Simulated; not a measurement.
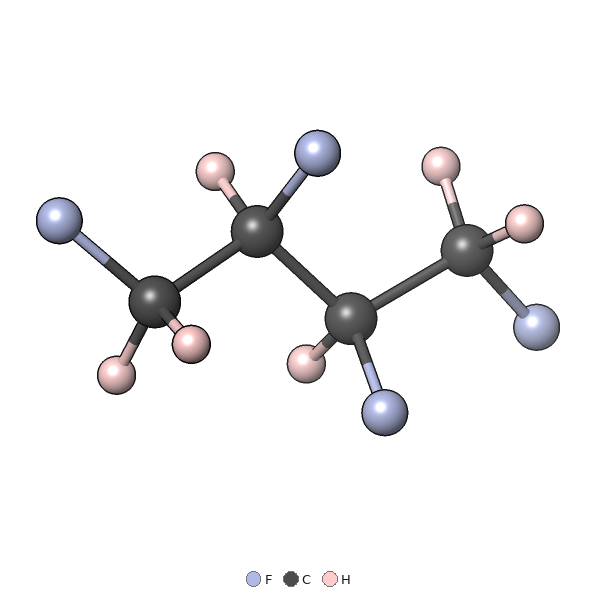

Starting geometry of the run.

Input file:

```yaml
crystal:
  periodic: [false, false, false]
  atoms:
    - {symbol: F, position_ang: [-1.590384, -1.489973, 2.082551]}
    - {symbol: C, position_ang: [-0.864908, -0.396157, 1.669256]}
    - {symbol: C, position_ang: [-0.447440, -0.576554, 0.233932]}
    - {symbol: F, position_ang: [-1.561342, -0.478445, -0.581498]}
    - {symbol: C, position_ang: [0.594339, 0.435714, -0.190633]}
    - {symbol: F, position_ang: [0.225229, 1.700049, 0.234274]}
    - {symbol: C, position_ang: [0.797289, 0.452402, -1.682446]}
    - {symbol: F, position_ang: [1.928587, 1.173400, -1.988861]}
    - {symbol: H, position_ang: [-1.485360, 0.496143, 1.772761]}
    - {symbol: H, position_ang: [0.018538, -0.303156, 2.308611]}
    - {symbol: H, position_ang: [-0.036350, -1.584272, 0.100749]}
    - {symbol: H, position_ang: [1.544008, 0.193297, 0.300887]}
    - {symbol: H, position_ang: [-0.059198, 0.916955, -2.174883]}
    - {symbol: H, position_ang: [0.923992, -0.568602, -2.055801]}
basis:
  gaussian: {orbitals: "6-31G*"}
magnetization: {spin_polarized: true, initial_magnetization: 0}
hamiltonian: {xc: {name: revPBE}}
md: {timestep: 0.5 fs, n_steps: 30, ensemble: nvt_nose_hoover, temperature: 1000, initial_velocities: maxwell_boltzmann, seed: 23}
```

It was started with:

```sh
dft run in.yaml --threads 2 --pin off --events-out ev --progress --plain --max-ram 32768MiB --backend cpu
```

Result (its end):

```
mean field -15106.42709170 eV, -555.1509561159 hartree, gradient 3.4e-5 eV, S^2 0.000000; 1 other end points of the search recorded, 0 dependent functions left out
the calculation of the forces begins
reference -15106.42711736 eV, -555.1509570588 hartree; 33, 33 occupied and 99, 99 virtual orbitals, 1436 factors
md step    30: t =    15.00 fs  T =   585.2 K  F+E_penalty+E_count = -15106.42709170 eV  E_kin = 0.907781 eV  conserved = -15105.52722620 eV  (34 SCF iters)
Total energy: -15106.42711736 eV, -555.1509570588 hartree
Atom 0 at    -1.615239    -1.532120     2.079401 Å, force     0.575298     0.964737     0.675311 eV/Å
Atom 1 at    -0.827008    -0.374573     1.779222 Å, force     0.311579    -1.043491    -0.567427 eV/Å
Atom 2 at    -0.440306    -0.645449     0.266086 Å, force     0.151991     1.873225     0.375557 eV/Å
Atom 3 at    -1.565804    -0.394693    -0.587450 Å, force     0.552935    -0.625273     0.817659 eV/Å
Atom 4 at     0.653617     0.348870    -0.173367 Å, force    -0.555487     0.409791    -0.240287 eV/Å
Atom 5 at     0.158061     1.680294     0.082952 Å, force     0.605588    -0.356384     1.438814 eV/Å
Atom 6 at     0.785438     0.491391    -1.667980 Å, force     0.377402    -2.379248    -1.996343 eV/Å
Atom 7 at     1.967369     1.207208    -1.958631 Å, force    -0.678092    -0.360746    -0.050423 eV/Å
Atom 8 at    -1.406335     0.550406     1.950719 Å, force    -0.321344    -0.207424    -0.520509 eV/Å
Atom 9 at     0.089075    -0.216038     2.467603 Å, force    -0.878223    -0.931821    -0.819336 eV/Å
Atom 10 at    -0.055864    -1.675957     0.117438 Å, force    -0.417005     0.050318     0.168470 eV/Å
Atom 11 at     1.622948     0.100623     0.352412 Å, force    -0.572932     0.615769    -0.283230 eV/Å
Atom 12 at    -0.127153     1.040004    -1.984262 Å, force     0.496761    -0.023612    -0.208843 eV/Å
Atom 13 at     0.768781    -0.563733    -2.269321 Å, force     0.351528     2.014160     1.210585 eV/Å
Dipole moment:     0.219441    -0.207234     0.179589 e Å
```

The run converged.

Cost: the run behind this (14 atoms in its input) needed 2 min of wall time on 2 threads of AMD EPYC 7R13. The host was shared, and the program was a development build.
